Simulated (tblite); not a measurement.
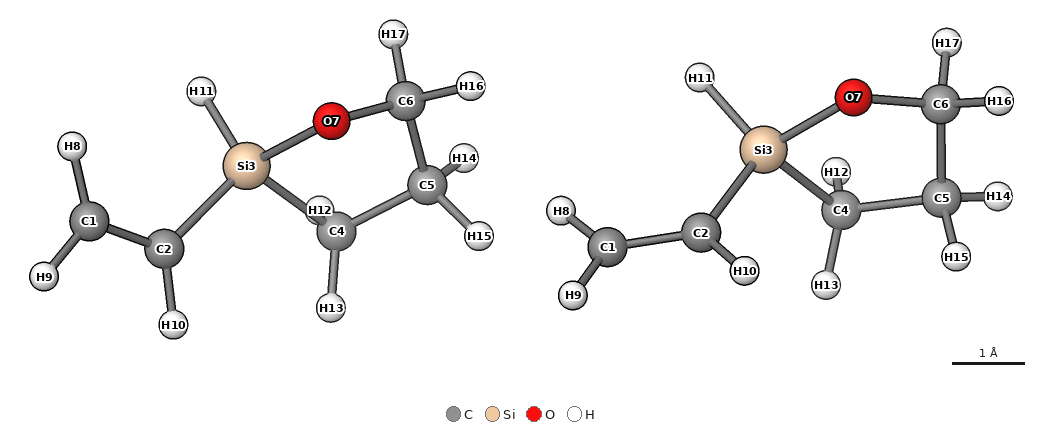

Two geometries of C5H10OSi, drawn at one scale. One is the start of a relaxation, the other its converged end. Style: ball-and-stick. Shown at a tilt.

Computed with tblite, GFN2-xTB geometry optimisation, gas phase. 

Q: Which one is relaxed?

A: The right one is the relaxed one. The atom that moves furthest after the best rigid fit is H10 (1.69 Å). Largest moves by element: H 1.69 Å, C 0.58 Å, O 0.40 Å, Si 0.25 Å. Near-neighbour distances that change, for instance: Si3–O7 1.728 → 1.640 Å, C2–Si3 1.820 → 1.877 Å, C5–C6 1.479 → 1.529 Å, C6–H16 1.127 → 1.093 Å. Among the angles between lasting bonds that change: Si3–O7–C6 101.1° → 113.6°, Si3–C4–H13 108.7° → 116.1°, H12–C4–H13 114.4° → 107.3°. Groups turn about C2–Si3 by about 70°, Si3–C4 by about 30°, Si3–O7 by about 30°. The energy falls by 0.721 eV in 147 geometry steps. The run took 0.94 s on 1 thread of Arm Neoverse V1 (shared host).
